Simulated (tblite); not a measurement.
CH5ClGe: geometry relaxation

CH5ClGe, SMILES [CH3][GeH2][Cl], computed with GFN2-xTB geometry optimisation, gas phase (tblite 0.8.0).

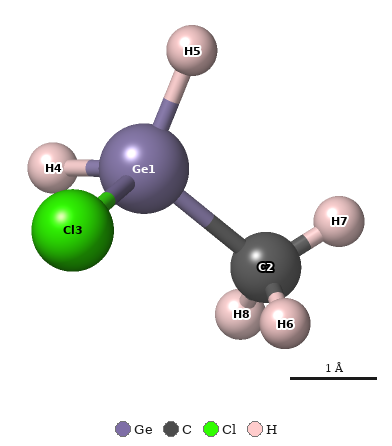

The input geometry (ball-and-stick view, seen at a tilt; atoms are numbered from 1 in the order of the input). Sticks mark near contacts.

## The input
```
{"job": {"kind": "relax", "xc": "GFN2-xTB", "basis": "xTB"}, "charge": 0, "multiplicity": 1}
Ge     0.459824     0.532048     0.253069
C      1.094791    -0.801166     1.498782
Cl    -1.644244     0.100808    -0.308370
H      1.344420     0.506247    -0.972521
H      0.523359     1.883936     0.927595
H      0.294915    -1.386810     1.803262
H      1.511457    -0.362625     2.345113
H      1.784743    -1.416469     1.038345
```

The first line tells a small driver script what to run in tblite; the rest is the geometry in Å.

Launched with:
```bash
OMP_NUM_THREADS=1 python <driver script> task.json out
```

## The program's output
```
step      E/eV     max force
  0    -304.61321    2.114
  1    -304.76641    0.998
  2    -304.82187    0.607
  3    -304.83886    0.313
  4    -304.84951    0.456
  5    -304.86438    0.549
  6    -304.87522    0.369
  7    -304.88132    0.197
  8    -304.88377    0.154
  9    -304.88556    0.160
 10    -304.88731    0.155
 11    -304.88870    0.111
 12    -304.88941    0.068
 13    -304.88969    0.052
 14    -304.88988    0.049
 15    -304.89010    0.049
 16    -304.89029    0.053
 17    -304.89041    0.035
 18    -304.89047    0.024
 19    -304.89052    0.025
 20    -304.89060    0.028
 21    -304.89072    0.042
 22    -304.89088    0.058
 23    -304.89101    0.050
 24    -304.89110    0.025
 25    -304.89117    0.032
 26    -304.89122    0.025
 27    -304.89127    0.027
 28    -304.89131    0.019
 29    -304.89136    0.039
 30    -304.89145    0.058
 31    -304.89160    0.067
 32    -304.89180    0.055
 33    -304.89202    0.044
 34    -304.89228    0.055
 35    -304.89266    0.087
 36    -304.89329    0.133
 37    -304.89427    0.158
 38    -304.89569    0.166
 39    -304.89772    0.166
 40    -304.90007    0.270
 41    -304.88939    0.647
 42    -304.90487    0.184
 43    -304.90766    0.153
 44    -304.91282    0.378
 45    -304.91584    0.043
 46    -304.91793    0.046
 47    -304.91869    0.183
 48    -304.91946    0.052
 49    -304.91966    0.045
 50    -304.92026    0.059
 51    -304.92070    0.062
 52    -304.92153    0.075
 53    -304.92198    0.058
 54    -304.92211    0.032
 55    -304.92211    0.036
 56    -304.92217    0.011
 57    -304.92218    0.008
 58    -304.92219    0.008
 59    -304.92219    0.007
```

## Trajectory as extended XYZ (Å, eV, eV/Å), 31 frames, from step=0 to step=59
```
8
Properties=species:S:1:pos:R:3:forces:R:3 step=0 energy=-304.61321
Ge    0.4598    0.5320    0.2531   -0.9680   0.2870  -0.5230
C     1.0948   -0.8012    1.4988   -0.6760   0.8540  -0.5870
Cl   -1.6442    0.1008   -0.3084    1.1860   0.2640   0.2700
H     1.3444    0.5062   -0.9725   -0.1900   0.1660  -0.1220
H     0.5234    1.8839    0.9276   -0.1380   0.1040  -0.2190
H     0.2949   -1.3868    1.8033   -1.4890  -1.1780   0.6530
H     1.5115   -0.3626    2.3451    0.7960   0.7510   1.3780
H     1.7847   -1.4165    1.0383    1.4790  -1.2480  -0.8510
8
Properties=species:S:1:pos:R:3:forces:R:3 step=2 energy=-304.82187
Ge    0.4283    0.5438    0.2343   -0.1810   0.0680  -0.1000
C     1.0826   -0.7937    1.4908    0.0270  -0.3930   0.2870
Cl   -1.6034    0.1102   -0.2994    0.5770   0.1650   0.0920
H     1.3365    0.5127   -0.9769   -0.2200   0.1720  -0.1140
H     0.5177    1.8880    0.9190   -0.1570   0.1280  -0.2180
H     0.2584   -1.4168    1.8205   -0.0340  -0.1310   0.1120
H     1.5309   -0.3444    2.3767   -0.0060  -0.0290  -0.1280
H     1.8182   -1.4439    1.0203   -0.0050   0.0190   0.0700
8
Properties=species:S:1:pos:R:3:forces:R:3 step=4 energy=-304.84951
Ge    0.4176    0.5479    0.2287    0.3660  -0.1140   0.2460
C     1.0804   -0.8094    1.5005   -0.0310  -0.1070   0.0410
Cl   -1.5688    0.1201   -0.2939    0.0610   0.0610  -0.0450
H     1.3233    0.5232   -0.9840   -0.1860   0.1560  -0.1100
H     0.5082    1.8957    0.9057   -0.1370   0.1230  -0.1870
H     0.2493   -1.4303    1.8303    0.1280  -0.0490   0.0720
H     1.5347   -0.3425    2.3773   -0.0720  -0.1240  -0.1660
H     1.8244   -1.4489    1.0206   -0.1300   0.0540   0.1490
8
Properties=species:S:1:pos:R:3:forces:R:3 step=6 energy=-304.87522
Ge    0.4373    0.5433    0.2431    0.3280  -0.0270   0.1690
C     1.0751   -0.8314    1.5120   -0.0710   0.1960  -0.1450
Cl   -1.5310    0.1346   -0.2926   -0.2320  -0.0270  -0.0960
H     1.2951    0.5466   -1.0001   -0.0610   0.0950  -0.0710
H     0.4878    1.9135    0.8772   -0.0480   0.0690  -0.0900
H     0.2497   -1.4488    1.8465    0.0200  -0.0880   0.0710
H     1.5335   -0.3501    2.3670    0.0270  -0.0470   0.1470
H     1.8217   -1.4518    1.0322    0.0360  -0.1720   0.0140
8
Properties=species:S:1:pos:R:3:forces:R:3 step=8 energy=-304.88377
Ge    0.4570    0.5418    0.2540   -0.0450   0.0760  -0.0730
C     1.0722   -0.8346    1.5129    0.0630   0.0210   0.0200
Cl   -1.5255    0.1392   -0.2961   -0.0770  -0.0150  -0.0340
H     1.2814    0.5604   -1.0098    0.0030   0.0570  -0.0390
H     0.4777    1.9239    0.8617    0.0010   0.0420  -0.0330
H     0.2522   -1.4586    1.8553    0.0200  -0.0020   0.0060
H     1.5337   -0.3562    2.3690    0.0250  -0.0460   0.1450
H     1.8206   -1.4599    1.0383    0.0110  -0.1320   0.0070
8
Properties=species:S:1:pos:R:3:forces:R:3 step=10 energy=-304.88731
Ge    0.4612    0.5463    0.2531   -0.1390   0.0000  -0.0690
C     1.0760   -0.8341    1.5146    0.0870  -0.0840   0.0880
Cl   -1.5299    0.1396   -0.3001    0.0360   0.0020   0.0040
H     1.2768    0.5698   -1.0164    0.0130   0.0400  -0.0270
H     0.4741    1.9309    0.8537    0.0060   0.0370  -0.0130
H     0.2552   -1.4617    1.8586    0.0470   0.0810  -0.0440
H     1.5354   -0.3624    2.3802   -0.0010  -0.0740   0.0100
H     1.8205   -1.4725    1.0415   -0.0490  -0.0010   0.0500
8
Properties=species:S:1:pos:R:3:forces:R:3 step=12 energy=-304.88941
Ge    0.4581    0.5485    0.2501   -0.0340  -0.0510   0.0150
C     1.0821   -0.8365    1.5191    0.0070  -0.0060   0.0070
Cl   -1.5311    0.1400   -0.3029    0.0270  -0.0060   0.0080
H     1.2737    0.5794   -1.0229   -0.0020   0.0220   0.0030
H     0.4715    1.9382    0.8466    0.0020  -0.0010  -0.0120
H     0.2587   -1.4604    1.8592   -0.0110   0.0600  -0.0300
H     1.5374   -0.3707    2.3897    0.0210  -0.0470  -0.0230
H     1.8189   -1.4825    1.0463   -0.0100   0.0290   0.0320
8
Properties=species:S:1:pos:R:3:forces:R:3 step=14 energy=-304.88988
Ge    0.4559    0.5465    0.2502    0.0310  -0.0040   0.0160
C     1.0834   -0.8368    1.5201   -0.0170   0.0280  -0.0210
Cl   -1.5302    0.1395   -0.3030   -0.0060  -0.0170   0.0010
H     1.2731    0.5821   -1.0236   -0.0130   0.0130   0.0180
H     0.4713    1.9392    0.8448   -0.0030  -0.0230  -0.0150
H     0.2582   -1.4570    1.8577   -0.0440   0.0190  -0.0070
H     1.5392   -0.3745    2.3906    0.0320  -0.0130   0.0080
H     1.8184   -1.4830    1.0486    0.0200  -0.0040   0.0000
8
Properties=species:S:1:pos:R:3:forces:R:3 step=16 energy=-304.89029
Ge    0.4558    0.5446    0.2511    0.0340   0.0390  -0.0100
C     1.0838   -0.8356    1.5199    0.0000  -0.0010   0.0030
Cl   -1.5299    0.1376   -0.3029   -0.0060  -0.0220   0.0040
H     1.2718    0.5856   -1.0228   -0.0080   0.0030   0.0120
H     0.4709    1.9381    0.8422   -0.0070  -0.0160  -0.0040
H     0.2548   -1.4517    1.8554   -0.0320   0.0030   0.0020
H     1.5431   -0.3792    2.3916    0.0130   0.0120   0.0120
H     1.8190   -1.4833    1.0509    0.0050  -0.0170  -0.0190
8
Properties=species:S:1:pos:R:3:forces:R:3 step=18 energy=-304.89047
Ge    0.4574    0.5455    0.2512    0.0050   0.0100  -0.0040
C     1.0843   -0.8355    1.5202    0.0080  -0.0120   0.0100
Cl   -1.5296    0.1355   -0.3027    0.0130  -0.0170   0.0090
H     1.2705    0.5880   -1.0223    0.0070   0.0000  -0.0070
H     0.4700    1.9374    0.8403   -0.0070   0.0090   0.0100
H     0.2517   -1.4489    1.8544   -0.0020   0.0110  -0.0020
H     1.5456   -0.3813    2.3928   -0.0050   0.0080  -0.0040
H     1.8192   -1.4848    1.0513   -0.0190  -0.0090  -0.0120
8
Properties=species:S:1:pos:R:3:forces:R:3 step=20 energy=-304.89060
Ge    0.4593    0.5469    0.2510   -0.0090  -0.0230   0.0120
C     1.0849   -0.8362    1.5210   -0.0040   0.0110  -0.0110
Cl   -1.5280    0.1328   -0.3017    0.0190  -0.0140   0.0090
H     1.2701    0.5895   -1.0227    0.0150   0.0010  -0.0160
H     0.4688    1.9378    0.8400   -0.0050   0.0210   0.0150
H     0.2494   -1.4467    1.8540    0.0110   0.0130   0.0000
H     1.5468   -0.3816    2.3933   -0.0050  -0.0040  -0.0100
H     1.8179   -1.4866    1.0503   -0.0230  -0.0060   0.0000
8
Properties=species:S:1:pos:R:3:forces:R:3 step=22 energy=-304.89088
Ge    0.4627    0.5486    0.2515   -0.0100  -0.0240   0.0130
C     1.0860   -0.8363    1.5216   -0.0240   0.0390  -0.0360
Cl   -1.5231    0.1244   -0.2983    0.0120  -0.0090   0.0030
H     1.2711    0.5927   -1.0244    0.0150   0.0050  -0.0070
H     0.4658    1.9400    0.8411   -0.0010   0.0130   0.0090
H     0.2446   -1.4394    1.8525    0.0170   0.0010   0.0140
H     1.5495   -0.3827    2.3934    0.0040  -0.0180  -0.0110
H     1.8127   -1.4912    1.0478   -0.0130  -0.0070   0.0150
8
Properties=species:S:1:pos:R:3:forces:R:3 step=24 energy=-304.89110
Ge    0.4650    0.5493    0.2521   -0.0030   0.0190  -0.0130
C     1.0859   -0.8345    1.5204   -0.0150   0.0120  -0.0150
Cl   -1.5188    0.1162   -0.2952   -0.0010  -0.0060  -0.0040
H     1.2732    0.5955   -1.0256    0.0050   0.0070   0.0120
H     0.4634    1.9420    0.8430    0.0010  -0.0080  -0.0020
H     0.2413   -1.4324    1.8517    0.0070  -0.0090   0.0230
H     1.5521   -0.3848    2.3925    0.0110  -0.0130  -0.0130
H     1.8071   -1.4953    1.0465   -0.0050  -0.0030   0.0130
8
Properties=species:S:1:pos:R:3:forces:R:3 step=26 energy=-304.89122
Ge    0.4655    0.5505    0.2515   -0.0020   0.0200  -0.0140
C     1.0849   -0.8329    1.5188    0.0020  -0.0190   0.0140
Cl   -1.5171    0.1125   -0.2943   -0.0070  -0.0030  -0.0090
H     1.2746    0.5971   -1.0255    0.0040   0.0080   0.0120
H     0.4625    1.9426    0.8436    0.0000  -0.0070  -0.0040
H     0.2408   -1.4301    1.8530   -0.0030  -0.0030   0.0160
H     1.5539   -0.3867    2.3911    0.0110   0.0030  -0.0120
H     1.8043   -1.4972    1.0470   -0.0040   0.0010  -0.0030
8
Properties=species:S:1:pos:R:3:forces:R:3 step=28 energy=-304.89131
Ge    0.4661    0.5525    0.2506   -0.0060  -0.0150   0.0080
C     1.0840   -0.8328    1.5183    0.0050  -0.0130   0.0120
Cl   -1.5156    0.1094   -0.2942   -0.0080   0.0020  -0.0130
H     1.2757    0.5994   -1.0250    0.0090   0.0090   0.0020
H     0.4614    1.9431    0.8437   -0.0010   0.0040   0.0000
H     0.2399   -1.4287    1.8554   -0.0050   0.0040   0.0090
H     1.5562   -0.3879    2.3895    0.0100   0.0120  -0.0060
H     1.8017   -1.4990    1.0470   -0.0040  -0.0020  -0.0130
8
Properties=species:S:1:pos:R:3:forces:R:3 step=30 energy=-304.89145
Ge    0.4666    0.5541    0.2500   -0.0070  -0.0480   0.0310
C     1.0831   -0.8339    1.5188    0.0000   0.0180  -0.0100
Cl   -1.5138    0.1039   -0.2951   -0.0030   0.0090  -0.0160
H     1.2784    0.6040   -1.0237    0.0090   0.0060  -0.0020
H     0.4593    1.9441    0.8438   -0.0040   0.0070   0.0030
H     0.2374   -1.4252    1.8600    0.0030   0.0080   0.0060
H     1.5613   -0.3886    2.3862    0.0090   0.0120   0.0040
H     1.7969   -1.5025    1.0453   -0.0060  -0.0110  -0.0170
8
Properties=species:S:1:pos:R:3:forces:R:3 step=32 energy=-304.89180
Ge    0.4662    0.5546    0.2503   -0.0020  -0.0430   0.0320
C     1.0811   -0.8356    1.5194    0.0020   0.0470  -0.0280
Cl   -1.5110    0.0913   -0.2999    0.0150   0.0220  -0.0200
H     1.2871    0.6159   -1.0193   -0.0100  -0.0070   0.0110
H     0.4543    1.9462    0.8450   -0.0160  -0.0160   0.0020
H     0.2323   -1.4158    1.8729    0.0240   0.0150   0.0020
H     1.5754   -0.3893    2.3772    0.0020   0.0040   0.0130
H     1.7838   -1.5114    1.0398   -0.0160  -0.0220  -0.0130
8
Properties=species:S:1:pos:R:3:forces:R:3 step=34 energy=-304.89228
Ge    0.4641    0.5521    0.2521    0.0060   0.0290  -0.0150
C     1.0794   -0.8353    1.5191    0.0220   0.0120  -0.0020
Cl   -1.5087    0.0796   -0.3089    0.0320   0.0280  -0.0200
H     1.2975    0.6287   -1.0118   -0.0350  -0.0260   0.0300
H     0.4481    1.9462    0.8471   -0.0310  -0.0450   0.0030
H     0.2295   -1.4042    1.8893    0.0340   0.0220  -0.0010
H     1.5922   -0.3891    2.3662   -0.0010  -0.0050   0.0070
H     1.7672   -1.5222    1.0322   -0.0270  -0.0150  -0.0020
8
Properties=species:S:1:pos:R:3:forces:R:3 step=36 energy=-304.89329
Ge    0.4613    0.5489    0.2552    0.0100   0.1110  -0.0730
C     1.0785   -0.8327    1.5177    0.0450  -0.0750   0.0550
Cl   -1.5011    0.0630   -0.3270    0.0300   0.0260  -0.0240
H     1.3115    0.6483   -0.9962   -0.0440  -0.0490   0.0210
H     0.4336    1.9422    0.8508   -0.0480  -0.0430   0.0230
H     0.2287   -1.3816    1.9177    0.0230   0.0320  -0.0040
H     1.6215   -0.3893    2.3483    0.0100  -0.0230  -0.0240
H     1.7353   -1.5428    1.0188   -0.0260   0.0200   0.0250
8
Properties=species:S:1:pos:R:3:forces:R:3 step=38 energy=-304.89569
Ge    0.4588    0.5489    0.2585    0.0040   0.0880  -0.0590
C     1.0795   -0.8297    1.5166    0.0350  -0.1360   0.0880
Cl   -1.4795    0.0337   -0.3655   -0.0040   0.0150  -0.0390
H     1.3330    0.6833   -0.9652    0.0000  -0.0650  -0.0570
H     0.3977    1.9313    0.8596   -0.0650   0.0340   0.0780
H     0.2302   -1.3338    1.9741    0.0040   0.0470  -0.0100
H     1.6803   -0.3934    2.3117    0.0330  -0.0660  -0.0800
H     1.6691   -1.5843    0.9954   -0.0060   0.0830   0.0790
8
Properties=species:S:1:pos:R:3:forces:R:3 step=40 energy=-304.90007
Ge    0.4592    0.5584    0.2597   -0.0280  -0.1900   0.1710
C     1.0843   -0.8313    1.5185   -0.1000   0.0990  -0.0410
Cl   -1.4379    0.0001   -0.4313   -0.0820  -0.0180  -0.0650
H     1.3559    0.7234   -0.9232    0.1460  -0.0170  -0.2260
H     0.3285    1.9133    0.8812   -0.0550   0.1820   0.1390
H     0.2442   -1.2553    2.0582   -0.1100   0.0030   0.0380
H     1.7703   -0.4137    2.2474    0.1220  -0.0560  -0.0380
H     1.5647   -1.6389    0.9749    0.1070  -0.0030   0.0230
8
Properties=species:S:1:pos:R:3:forces:R:3 step=42 energy=-304.90487
Ge    0.4599    0.5602    0.2604   -0.0050  -0.1410   0.1190
C     1.0816   -0.8320    1.5189   -0.0550   0.0920  -0.0140
Cl   -1.4321   -0.0180   -0.4371   -0.0430   0.0060  -0.0600
H     1.3671    0.7368   -0.9223    0.0780  -0.0310  -0.1440
H     0.3185    1.9183    0.8863   -0.0550   0.1080   0.1050
H     0.2388   -1.2383    2.0719   -0.0330   0.0200   0.0110
H     1.7890   -0.4216    2.2339    0.0560  -0.0730  -0.0550
H     1.5465   -1.6493    0.9732    0.0560   0.0170   0.0380
8
Properties=species:S:1:pos:R:3:forces:R:3 step=44 energy=-304.91282
Ge    0.4546    0.5628    0.2694   -0.0150  -0.0110   0.0240
C     1.0806   -0.8283    1.5206    0.0770  -0.1040   0.1660
Cl   -1.3840   -0.0694   -0.5361    0.0380   0.0200  -0.0120
H     1.4144    0.7908   -0.8761   -0.0130  -0.0080  -0.0180
H     0.2194    1.9033    0.9305   -0.0110  -0.0210   0.0100
H     0.2623   -1.1215    2.1905    0.2700   0.0690  -0.1710
H     1.9206   -0.4673    2.1272   -0.2710  -0.1710  -0.2000
H     1.4015   -1.7144    0.9593   -0.0740   0.2270   0.2030
8
Properties=species:S:1:pos:R:3:forces:R:3 step=46 energy=-304.91793
Ge    0.4539    0.5613    0.2697   -0.0090   0.0060   0.0140
C     1.0817   -0.8270    1.5211   -0.0030  -0.0170   0.0170
Cl   -1.3904   -0.0527   -0.5305    0.0090  -0.0020  -0.0130
H     1.4054    0.7757   -0.8841    0.0020   0.0050  -0.0150
H     0.2274    1.9029    0.9297   -0.0010  -0.0090   0.0100
H     0.2685   -1.1369    2.1749    0.0290   0.0180  -0.0080
H     1.9015   -0.4665    2.1369   -0.0200  -0.0220  -0.0340
H     1.4213   -1.7008    0.9675   -0.0080   0.0220   0.0290
8
Properties=species:S:1:pos:R:3:forces:R:3 step=48 energy=-304.91946
Ge    0.4511    0.5625    0.2729   -0.0100   0.0150  -0.0030
C     1.0823   -0.8259    1.5224    0.0110  -0.0250   0.0230
Cl   -1.3766   -0.0567   -0.5630    0.0140  -0.0120   0.0040
H     1.4140    0.7838   -0.8724   -0.0080   0.0260   0.0150
H     0.1975    1.8955    0.9440    0.0220  -0.0240  -0.0140
H     0.2840   -1.1074    2.2070    0.0360   0.0150  -0.0140
H     1.9335   -0.4820    2.1050   -0.0440  -0.0040  -0.0290
H     1.3835   -1.7138    0.9694   -0.0210   0.0090   0.0180
8
Properties=species:S:1:pos:R:3:forces:R:3 step=50 energy=-304.92026
Ge    0.4488    0.5647    0.2758    0.0020  -0.0260  -0.0110
C     1.0823   -0.8260    1.5234    0.0100  -0.0140   0.0150
Cl   -1.3605   -0.0646   -0.5917    0.0060  -0.0170   0.0120
H     1.4218    0.7970   -0.8594   -0.0090   0.0380   0.0280
H     0.1713    1.8874    0.9547    0.0290  -0.0050  -0.0140
H     0.3001   -1.0780    2.2379    0.0450   0.0110  -0.0280
H     1.9614   -0.4969    2.0725   -0.0540  -0.0010  -0.0230
H     1.3440   -1.7276    0.9721   -0.0290   0.0140   0.0210
8
Properties=species:S:1:pos:R:3:forces:R:3 step=52 energy=-304.92153
Ge    0.4474    0.5666    0.2782    0.0180  -0.0670  -0.0280
C     1.0807   -0.8269    1.5228    0.0010   0.0090  -0.0070
Cl   -1.3385   -0.0847   -0.6184   -0.0100  -0.0120   0.0070
H     1.4313    0.8242   -0.8414   -0.0040   0.0280   0.0220
H     0.1476    1.8781    0.9620    0.0120   0.0300   0.0100
H     0.3203   -1.0401    2.2715    0.0170  -0.0020  -0.0200
H     1.9883   -0.5158    2.0318   -0.0110   0.0040   0.0020
H     1.2923   -1.7454    0.9788   -0.0240   0.0100   0.0140
8
Properties=species:S:1:pos:R:3:forces:R:3 step=54 energy=-304.92211
Ge    0.4475    0.5651    0.2777    0.0090  -0.0190  -0.0240
C     1.0792   -0.8271    1.5213    0.0110  -0.0040   0.0100
Cl   -1.3257   -0.1047   -0.6304   -0.0040   0.0020   0.0020
H     1.4386    0.8483   -0.8288   -0.0030   0.0040   0.0040
H     0.1373    1.8744    0.9644   -0.0030   0.0080   0.0090
H     0.3314   -1.0140    2.2892    0.0100  -0.0070  -0.0180
H     2.0035   -0.5289    2.0073   -0.0050  -0.0040   0.0000
H     1.2575   -1.7571    0.9846   -0.0150   0.0210   0.0170
8
Properties=species:S:1:pos:R:3:forces:R:3 step=56 energy=-304.92217
Ge    0.4479    0.5643    0.2765    0.0030   0.0000  -0.0060
C     1.0798   -0.8268    1.5212    0.0020   0.0020   0.0010
Cl   -1.3286   -0.1038   -0.6266   -0.0010   0.0020   0.0010
H     1.4375    0.8467   -0.8306    0.0010   0.0030  -0.0050
H     0.1408    1.8758    0.9632   -0.0010  -0.0070   0.0020
H     0.3290   -1.0177    2.2844   -0.0050  -0.0070   0.0000
H     2.0003   -0.5273    2.0125    0.0090   0.0040   0.0040
H     1.2626   -1.7552    0.9847   -0.0070   0.0030   0.0030
8
Properties=species:S:1:pos:R:3:forces:R:3 step=58 energy=-304.92219
Ge    0.4481    0.5641    0.2760    0.0000   0.0010   0.0020
C     1.0802   -0.8266    1.5215    0.0000   0.0010   0.0040
Cl   -1.3291   -0.1032   -0.6264    0.0010   0.0010   0.0020
H     1.4374    0.8463   -0.8312    0.0020   0.0030  -0.0060
H     0.1407    1.8755    0.9634    0.0000  -0.0080   0.0000
H     0.3284   -1.0184    2.2838    0.0020  -0.0010  -0.0020
H     2.0007   -0.5270    2.0135   -0.0030   0.0000  -0.0010
H     1.2628   -1.7549    0.9847   -0.0030   0.0030   0.0030
8
Properties=species:S:1:pos:R:3:forces:R:3 step=59 energy=-304.92219
Ge    0.4483    0.5641    0.2758    0.0000   0.0000   0.0030
C     1.0803   -0.8264    1.5216   -0.0010   0.0000   0.0030
Cl   -1.3290   -0.1032   -0.6262    0.0010   0.0010   0.0010
H     1.4374    0.8466   -0.8315    0.0020   0.0030  -0.0060
H     0.1407    1.8752    0.9634    0.0010  -0.0060   0.0000
H     0.3282   -1.0185    2.2835    0.0030   0.0010  -0.0010
H     2.0008   -0.5270    2.0137   -0.0050  -0.0010  -0.0010
H     1.2625   -1.7548    0.9849    0.0000   0.0020   0.0010
```

## Key numbers

| quantity | value |
| --- | --- |
| outcome | converged |
| total energy | −304.9222 eV |
| hardware | 1 CPU thread, shared host |
| peak memory | 0.18 GiB |

The GFN2-xTB geometry optimisation behind this (8 atoms in its input) took 0.44 s of wall time on one thread of Arm Neoverse V2. The machine was shared, so the time is rough.
